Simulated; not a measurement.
# How many bands does the GW gap of HfSSe/HfSSe (1T bilayer) need?

How do accuracy and time trade against each other in G0W0 on HfSSe/HfSSe (1T bilayer)?

Main program and level: unnamed code; G0W0 on PBE, plane waves, PAW; PAW set soft_1.

## (1) Starting point

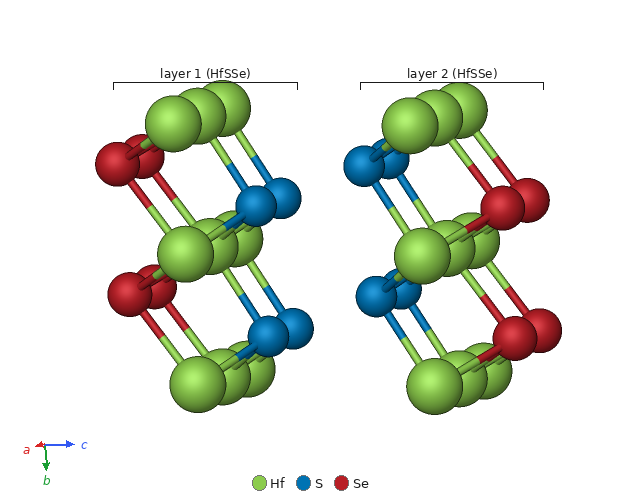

The cell as given, from the side, with the c axis across the page (hafnium green, sulfur blue, selenium red). 2×2×1 cells are drawn. Some periodic images of atoms are drawn too.

The cell holds 6 atoms: 2 Hf, 2 S and 2 Se. Cell: a = 3.675 Å, b = 3.675 Å, c = 41.100 Å, α = 90.0°, β = 90.0°, γ = 120.0°. Regions: layer 1 (HfSSe), 3 atoms (1 Hf, 1 S and 1 Se); layer 2 (HfSSe), 3 atoms (1 Hf, 1 S and 1 Se). Vacuum lies along c.

The structure was relaxed with PBE-D3(BJ). The runs that relaxed it are not among those shown. Spin-orbit coupling is left out unless a step names it. The Coulomb interaction is cut off across the vacuum.

## (2) 286 empty bands, screening to 41 eV

G0W0 replaces the xc potential by the self-energy, built once from these orbitals. Only a window of levels is corrected, while the sums run over the empty bands that the input names. This step takes PAW set soft_1 files.

Input file input.yaml:

```yaml
crystal:
  lattice:
    - [3.6753559901, 0.0, 0.0]
    - [-1.837677995, 3.1829516553, 0.0]
    - [0.0, 0.0, 41.1]
  atoms:
    - { symbol: Hf, position: [0.0, 0.0, 0.4308815374] }
    - { symbol: S, position: [0.3333333333, 0.6666666667, 0.4648873815] }
    - { symbol: Se, position: [0.6666666667, 0.3333333333, 0.3911806764] }
    - { symbol: Hf, position: [0.0, 0.0, 0.5691184626] }
    - { symbol: S, position: [0.6666666667, 0.3333333333, 0.5351126185] }
    - { symbol: Se, position: [0.3333333333, 0.6666666667, 0.6088193236] }
  periodic: [true, true, false]
kpoints:
  mp_grid: { grid: [6, 6, 1] }
hamiltonian:
  xc: pbe
  pseudopotentials: { kind: paw, paw: { folder: soft_1 } }
scf:
  occupations: { method: fixed }
gw:
  n_empty_bands: 286
  ecut_chi: 41
  qp_bands: [v2, c2]
  qp_kpoints: band_edges
  screening: { model: contour_deformation }
```

Run with:

```sh
dft run input.yaml --threads 4 --pin off --max-ram 17510MiB --backend cpu --events-out ev --progress --plain --runs-dir out
```

Numbers of over 12 decimals in the logs are rounded to 6 here.

The program printed:

```text
Engine: dft, aarch64-unknown-linux-gnu
Pseudopotentials: kind: paw
Pseudopotential: Hf, paw, valence charge 26, recommended cutoff 420 eV (normal), soft_1/Hf.paw
Pseudopotential: S, paw, valence charge 6, recommended cutoff 420 eV (normal), soft_1/S.paw
Pseudopotential: Se, paw, valence charge 16, recommended cutoff 420 eV (normal), soft_1/Se.paw
Functional definition: PBE
  parameter kappa = 0.804
  parameter beta = 0.066725
  exchange = pbe_x(kappa = kappa, mu = beta*pi^2/3)
  correlation = pbe_c(beta = beta)
Crystal: 6 atoms, lattice volume = 480.808 Å³
Basis set: ecut = 420 eV, 9365 PW (Γ)
Bands: 58, of which v1, the nominal top of the filled ones, is band 48 counted from 1 (47 counted from 0)
Symmetry: 12 space group operations
Space group: P-3m1 (ITA 164), of the structure as read, at distance tolerance 7.8e-5 Å
k-points: 7 of 36
Non-local potential: Hf, projectors of the file, l = 0: 3, l = 1: 2, l = 2: 2, l = 3: 3
Non-local potential: S, projectors of the file, l = 0: 2, l = 1: 2, l = 2: 1
Non-local potential: Se, projectors of the file, l = 0: 2, l = 1: 2, l = 2: 3, l = 3: 1
PAW form: soft (Blöchl's): semilocal exchange-correlation on the pseudo side does not see the compensation charge
PAW one-centre angular grid: Hf, 590 points (default); XC on 64 Gauss nodes
PAW one-centre angular grid: S, 110 points (default); XC on 64 Gauss nodes
PAW one-centre angular grid: Se, 590 points (default); XC on 64 Gauss nodes
Initial density: superposition of atomic densities (neutral atoms: chi_scale 0, normalization atom)
Initial wavefunctions: pseudopotential atomic-orbital guess
Functional: x = pbe(κ = 0.804, μ = 0.219515), c = pbe(β = 0.066725)
SCF iter   1: F=—  HF=-44196.760011 eV  |F-HF|=—  |Δ(HF+E_count)|=         —  Δρ=2.56e-2  dr2=5.01e0  ethr=3.10e-3  ⟨swp⟩=6.7  Hψ=1675  notcnv=0  defer=52
preconditioner: auto → Resta (q_TF=auto, 2.086 Å⁻¹)  ε∞=2.2  [insulator: Δε(μ)=1.447 eV  Ē_g=11.906 eV  n_scr=80 (ndim 8)  ℏωp=13.1 eV  f_vac=0.696  ε∞_Penn≈2.2  vacuum switching on, ρ_ref=1.0e-2 e/Å³]
SCF iter   2: F=—  HF=-44195.462475 eV  |F-HF|=—  |Δ(HF+E_count)|=    1.30e0  Δρ=1.04e-2  dr2=6.75e-1  ethr=3.10e-3  ⟨swp⟩=4.7  Hψ=887  notcnv=0  defer=51
SCF iter   3: F=—  HF=-44195.358161 eV  |F-HF|=—  |Δ(HF+E_count)|=   1.04e-1  Δρ=5.56e-3  dr2=1.80e-1  ethr=7.03e-4  ⟨swp⟩=3.3  Hψ=770  notcnv=0  defer=55
SCF iter   4: F=—  HF=-44195.350561 eV  |F-HF|=—  |Δ(HF+E_count)|=   7.60e-3  Δρ=2.39e-3  dr2=6.57e-2  ethr=1.88e-4  ⟨swp⟩=3.6  Hψ=798  notcnv=0  defer=56
SCF iter   5: F=—  HF=-44195.350609 eV  |F-HF|=—  |Δ(HF+E_count)|=   4.80e-5  Δρ=1.32e-3  dr2=3.41e-2  ethr=6.84e-5  ⟨swp⟩=4.0  Hψ=635  notcnv=0  defer=56
SCF iter   6: F=—  HF=-44195.348130 eV  |F-HF|=—  |Δ(HF+E_count)|=   2.48e-3  Δρ=6.09e-4  dr2=6.42e-3  ethr=3.55e-5  ⟨swp⟩=2.1  Hψ=435  notcnv=0  defer=56
SCF iter   7: F=—  HF=-44195.348306 eV  |F-HF|=—  |Δ(HF+E_count)|=   1.76e-4  Δρ=1.78e-4  dr2=2.31e-4  ethr=6.68e-6  ⟨swp⟩=3.7  Hψ=675  notcnv=0  defer=56
SCF iter   8: F=—  HF=-44195.348309 eV  |F-HF|=—  |Δ(HF+E_count)|=   2.46e-6  Δρ=1.02e-4  dr2=1.60e-4  ethr=2.40e-7  ⟨swp⟩=3.0  Hψ=895  notcnv=0  defer=56
SCF iter   9: F=—  HF=-44195.348283 eV  |F-HF|=—  |Δ(HF+E_count)|=   2.60e-5  Δρ=2.65e-5  dr2=6.97e-6  ethr=1.66e-7  ⟨swp⟩=3.1  Hψ=730  notcnv=0  defer=56
SCF iter  10: F=—  HF=-44195.348280 eV  |F-HF|=—  |Δ(HF+E_count)|=   3.20e-6  Δρ=6.28e-6  dr2=1.89e-7  ethr=7.26e-9  ⟨swp⟩=3.0  Hψ=816  notcnv=0  defer=55
SCF iter  11: F=-44195.348279 eV  HF=-44195.348280 eV  |F-HF|=1.30e-7  |Δ(HF+E_count)|=   6.70e-8  Δρ=3.99e-6  dr2=8.91e-8  ethr=1.04e-10  ⟨swp⟩=21.7  Hψ=2620  notcnv=0
SCF 1 converged in 11 iterations: F = -44195.348279 eV  dr2 = 8.91e-8
  greatest PAW one-centre occupation: 1.000 electrons in one spin orbital (limit 2), on the Se atom at site 5 (counted from 0), in its partial waves of l = 2
NSCF: frozen V_eff on 7 k-points
G₀W₀ screening: q 1/7
[... further progress lines ...]
SCF converged after 11 iterations
Free energy (F): -44195.348279 eV
Harris-Foulkes:  -44195.348280 eV  (|F-HF|=1.30e-7)
Internal energy: -44195.348279 eV  (E = F + TS)
E sigma→0 (E₀):  -44195.348279 eV
Fermi energy:    -5.706769 eV
--- Per-component energies (eV) ---
  E_band       = -2613.183881
  E_kinetic    = 1243.686507
  E_local      = -478096.099873  (includes V_loc(G=0)·N_el)
  E_nonlocal   = -518.873161
  E_hartree    = 238063.152149
  E_xc         = -880.763064
  E_vxc        = -855.251715  (∫ρ·V_xc dr)
  E_paw        = -20871.759170  (= ΣΔE_a)
  E_vpaw       = -512.899522  (= ΣTr[D̂ρ^β])
  E_aug_tail   = -0.000585  (compensation charges beyond the density's cutoff)
  E_ewald      = 216865.308917
  E_smearing   = -0.000000  (= −TS)
  E_closure    = 0.000000  (closes the sum)
  Σ components = -44195.348279   (vs F -44195.348279, Δ=0.00e0)
--- Band table (eV; the first three rows and the last of 7) ---
  k-point 0: bands = [... 44 lower, -5.7754, -5.7754, -5.7068, -5.7068, -4.1629, -4.1629, -4.1275, -4.1275, ... 6 higher]
  k-point 1: bands = [... 44 lower, -6.7649, -6.4101, -6.3361, -6.3317, -4.3182, -4.2908, -3.3686, -3.3479, ... 6 higher]
  k-point 2: bands = [... 44 lower, -7.2051, -6.8650, -6.8199, -6.7971, -4.8550, -4.8025, -2.5680, -2.5137, ... 6 higher]
  k-point 6: bands = [... 44 lower, -8.0674, -7.8267, -7.8267, -7.8166, -3.4952, -3.3073, -2.8435, -2.8435, ... 6 higher]
  ° read free of the cell's end (the report's vacuum.weakly_bound_levels)
--- G₀W₀: contour deformation, 7 samples at zero and on the imaginary axis and 2 off it, 36 q-points, 286 empty bands' worth ---
  eigenvalues of the whole cell's RPA ε∞ on this k-mesh (on a slab, of 1 + 4πα/V) = 1.2355, 5.5204, 5.5204; static W/v taken at q = 0 is 0.350568
  bands read: the sum over 334 bands ends inside a degenerate multiplet in 1 slot, whose members it reads at an even weight; the widest, k=6: bands 334 to 335 (counted from 1) at 1/2 each
  gw.qp_kpoints: band_edges: 4 of 7 stored k-points solved, in 1 pass; an edge of the gap read off the rows below is read off those points alone
    valence top: of the k-points left out ik 4 came nearest to being solved in a further pass, in band 48 (counted from 1, as in the quasiparticle table): it holds the edge there only if its correction is more favourable than any solved in that band by at least 0.942 eV; those differ by 0.139 eV
    conduction bottom: of the k-points left out ik 5 came nearest to being solved in a further pass, in band 49 (counted from 1, as in the quasiparticle table): it holds the edge there only if its correction is more favourable than any solved in that band by at least 0.916 eV; those differ by 0.139 eV
    ik  band        ε_KS         Σx   Σc(E_QP)       V_xc       Z   E_QP_lin       E_QP  E_QP is
     0    47     -5.7068   -18.1111     1.8473   -16.1812  0.7351    -5.7895    -5.7893  root
     0    48     -5.7068   -18.1111     1.8473   -16.1812  0.7351    -5.7895    -5.7893  root
     0    49     -4.1629   -10.8063    -4.2691   -15.8461  0.7276    -3.3646    -3.3921  root
     0    50     -4.1629   -10.8063    -4.2691   -15.8461  0.7276    -3.3646    -3.3921  root
     1    47     -6.3361   -17.5931     2.1571   -15.2703  0.7244    -6.5028    -6.5018  root
     1    48     -6.3317   -17.5419     1.7495   -15.6767  0.7278    -6.4480    -6.4475  root
     1    49     -4.3182   -10.4649    -4.0443   -15.2256  0.7301    -3.5795    -3.6018  root
     1    50     -4.2908   -10.5318    -4.0842   -15.3381  0.7290    -3.5455    -3.5687  root
     2    47     -6.8199   -17.7508     2.3596   -15.1914  0.7169    -7.0214    -7.0198  root
     2    48     -6.7971   -17.7795     2.1532   -15.4301  0.7212    -6.9948    -6.9933  root
     2    49     -4.8550   -10.0717    -3.7919   -14.5141  0.7355    -4.1875    -4.2045  root
     2    50     -4.8025   -10.2321    -3.7111   -14.6008  0.7349    -4.1274    -4.1449  root
     3    47     -6.9112   -17.9286     2.3471   -15.3521  0.7182    -7.1430    -7.1406  root
     3    48     -6.8284   -18.0227     2.3383   -15.4625  0.7212    -7.0524    -7.0504  root
     3    49     -5.0504   -10.2045    -3.6167   -14.4525  0.7362    -4.4034    -4.4190  root
     3    50     -4.9727   -10.3754    -3.5472   -14.5671  0.7352    -4.3114    -4.3282  root
```

Elapsed: 2.5 min, on 4 threads of Arm Neoverse V1, shared host; peak memory 2.5 GiB.

In the SCF lines HF is the Harris–Foulkes energy and dr2 the Hartree energy of the density residual, in eV; the loop may stop once dr2 is under the threshold and the program's other checks hold. Hψ counts applications of the Hamiltonian.

Numbers from this step:

* bands summed: 334
* plane waves in the screening matrix: 253
* q-points in the mesh: 36
* G0W0 gap on the mesh: 1.370 eV
* k of the valence top: 0, 0, 0
* k of the conduction bottom: 0, -0.5, 0
* starting gap on the mesh: 0.6564 eV
* Z at the valence top: 0.7351
* Z at the conduction bottom: 0.7362
* least direct G0W0 gap on the computed points: 2.397 eV

The gap on the mesh goes from 0.66 eV to 1.37 eV, a correction of +0.71 eV. Between the two edge states, bare exchange in place of the xc potential would open the gap by 6.18 eV, and correlation takes back 5.46 eV.

## (3) 709 empty bands, screening to 75 eV

Bands and screening cutoff are moved together, since each hides the error of the other.

input.yaml: that of step 2 with these lines changed.

```diff
@@ -20,5 +20,6 @@
   occupations: { method: fixed }
+  convergence: { dr2_threshold: 1.0e-10 }
 gw:
-  n_empty_bands: 286
-  ecut_chi: 41
+  n_empty_bands: 709
+  ecut_chi: 75.0
   qp_bands: [v2, c2]
```

The program printed:

```text
[...]
Crystal: 6 atoms, lattice volume = 480.808 Å³
Basis set: ecut = 420 eV, 9365 PW (Γ)
Bands: 58, of which v1, the nominal top of the filled ones, is band 48 counted from 1 (47 counted from 0)
Symmetry: 12 space group operations
[...]
k-points: 7 of 36
[...]
SCF iter   1: F=—  HF=-44196.760011 eV  |F-HF|=—  |Δ(HF+E_count)|=         —  Δρ=2.56e-2  dr2=5.01e0  ethr=3.10e-3  ⟨swp⟩=6.7  Hψ=1675  notcnv=0  defer=52
[...]
SCF iter  15: F=-44195.348280 eV  HF=-44195.348280 eV  |F-HF|=2.91e-10  |Δ(HF+E_count)|=  2.04e-10  Δρ=6.90e-8  dr2=4.37e-11  ethr=1.00e-12  ⟨swp⟩=21.1  Hψ=2336  notcnv=0
SCF 1 converged in 15 iterations: F = -44195.348280 eV  dr2 = 4.37e-11
[...]
NSCF: frozen V_eff on 7 k-points
G₀W₀ screening: q 1/7
[... further progress lines ...]
SCF converged after 15 iterations
Free energy (F): -44195.348280 eV
[...]
Internal energy: -44195.348280 eV  (E = F + TS)
E sigma→0 (E₀):  -44195.348280 eV
Fermi energy:    -5.706571 eV
[...]
--- Band table (eV; the first three rows and the last of 7) ---
  k-point 0: bands = [... 44 lower, -5.7752, -5.7752, -5.7066, -5.7066, -4.1627, -4.1627, -4.1273, -4.1273, ... 6 higher]
  k-point 1: bands = [... 44 lower, -6.7647, -6.4099, -6.3359, -6.3315, -4.3181, -4.2906, -3.3684, -3.3477, ... 6 higher]
  k-point 2: bands = [... 44 lower, -7.2049, -6.8648, -6.8197, -6.7969, -4.8548, -4.8023, -2.5678, -2.5135, ... 6 higher]
  k-point 6: bands = [... 44 lower, -8.0671, -7.8265, -7.8265, -7.8164, -3.4951, -3.3072, -2.8433, -2.8433, ... 6 higher]
  ° read free of the cell's end (the report's vacuum.weakly_bound_levels)
[...]
0    47     -5.7066   -18.1110     1.5448   -16.1812  0.7279    -6.0966    -6.0915  root
     0    48     -5.7066   -18.1110     1.5448   -16.1812  0.7279    -6.0966    -6.0915  root
     0    49     -4.1627   -10.8063    -4.5026   -15.8462  0.7218    -3.6133    -3.6255  root
     0    50     -4.1627   -10.8063    -4.5026   -15.8462  0.7218    -3.6133    -3.6255  root
     1    47     -6.3359   -17.5931     1.8886   -15.2702  0.7172    -6.7772    -6.7700  root
     1    48     -6.3315   -17.5419     1.4734   -15.6767  0.7212    -6.7290    -6.7233  root
     1    49     -4.3181   -10.4650    -4.2695   -15.2256  0.7248    -3.8173    -3.8270  root
     1    50     -4.2906   -10.5318    -4.3116   -15.3381  0.7237    -3.7859    -3.7960  root
[...]
3    47     -6.9111   -17.9286     2.0856   -15.3521  0.7118    -7.4128    -7.4020  root
     3    48     -6.8283   -18.0227     2.0721   -15.4625  0.7147    -7.3267    -7.3163  root
     3    49     -5.0502   -10.2045    -3.8273   -14.4525  0.7313    -4.6234    -4.6296  root
     3    50     -4.9725   -10.3755    -3.7634   -14.5671  0.7299    -4.5378    -4.5443  root
```

Wall time 12 min (4 threads); peak memory 6.2 GiB; 49 min of CPU time.

Numbers from this step:

| Property | Result |
| --- | --- |
| bands summed | 757 |
| plane waves in the screening matrix | 749 |
| q-points in the mesh | 36 |
| G0W0 gap on the mesh | 1.462 eV |
| k of the valence top | 0, 0, 0 |
| k of the conduction bottom | 0, -0.5, 0 |
| starting gap on the mesh | 0.6564 eV |
| Z at the valence top | 0.7279 |
| Z at the conduction bottom | 0.7313 |
| least direct G0W0 gap on the computed points | 2.466 eV |

Against the run with 6×6×1 mesh, 286 empty bands, screening to 41 eV, PAW set soft_1 files, the gap moves by +0.09 eV.

## (4) Side by side

Times are wall times on 4 threads of Arm Neoverse V1, shared host, good to a factor of about two.

```
 mesh           files            frequency  bands summed  cutoff (eV)  start (eV)  G0W0 (eV)     time  host memory (GiB)
6×6×1  PAW set soft_1  contour deformation           334           41       0.656      1.370  2.5 min                2.5
6×6×1  PAW set soft_1  contour deformation           757           75       0.656      1.462   12 min                6.2
```

The parts of the quasiparticle energy at the two band edges (eV; QP = start + Σx + Σc − Vxc):

```
      run               edge  start      Σx     Σc     Vxc     Z     QP
334 bands        valence top  -5.71  -18.11   1.85  -16.18  0.74  -5.79
334 bands  conduction bottom  -5.05  -10.20  -3.62  -14.45  0.74  -4.42
757 bands        valence top  -5.71  -18.11   1.54  -16.18  0.73  -6.09
757 bands  conduction bottom  -5.05  -10.20  -3.83  -14.45  0.73  -4.63
```

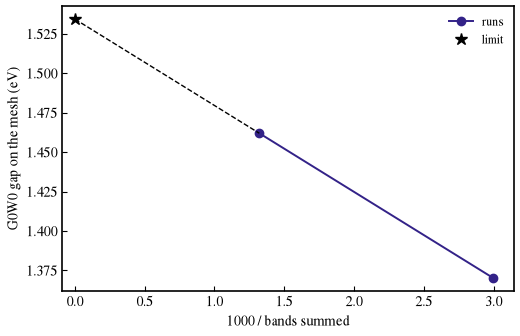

The gap against one over the number of bands; the dashed line carries the two highest rungs to the limit.

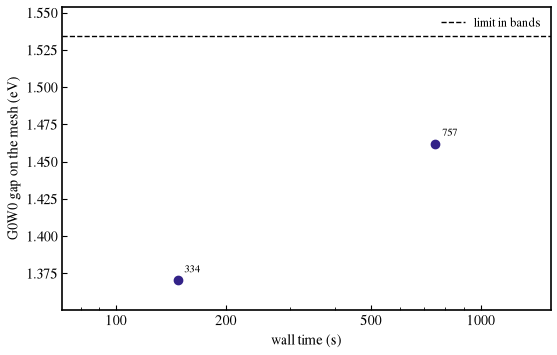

Result against wall time.

## (5) Outcome

| Property | Result |
| --- | --- |
| 334 bands, 41 eV | 1.370 eV |
| 757 bands, 75 eV | 1.462 eV |
| estimated limit in bands and cutoff | 1.53 eV |
| mesh and start | 6×6×1, PBE |

A line in one over the bands through the two rungs gives 1.53 eV, +0.07 eV from the top rung; with two points alone it is an unchecked estimate. The rungs stand 0.16 eV (334 bands) and 0.07 eV (757 bands) from it. From 334 to 757 bands the gap moves by +0.09 eV while the time grows 5.1-fold. Σc changes by −0.30 eV at the valence top and −0.21 eV at the conduction bottom, so the levels themselves move more than the gap between them. The mesh in the plane is coarse for a sheet; gap and any exciton binding can still move on denser ones. The many-body steps are scalar-relativistic: spin-orbit coupling is not in them.

[Paths, hosts, dates, memory and timing lines, banners, echoed tables and standing remarks are left out of the program output.]

[Logs are printed without paths, hosts, clocks, repeated set-up lines and the standing remarks that a program may print on its own settings, such as how far it seeks lower states.]

[Runs of the session that timed out or met a known fault of the program may be left out.]

[Cells called generated may have been cut or substituted from an entry of the Crystallography Open Database or the Materials Project.]

[Hosts, paths, dates, database ids (printed as entryN), source tags and the programs' standing remarks are cut or masked in the printed files.]
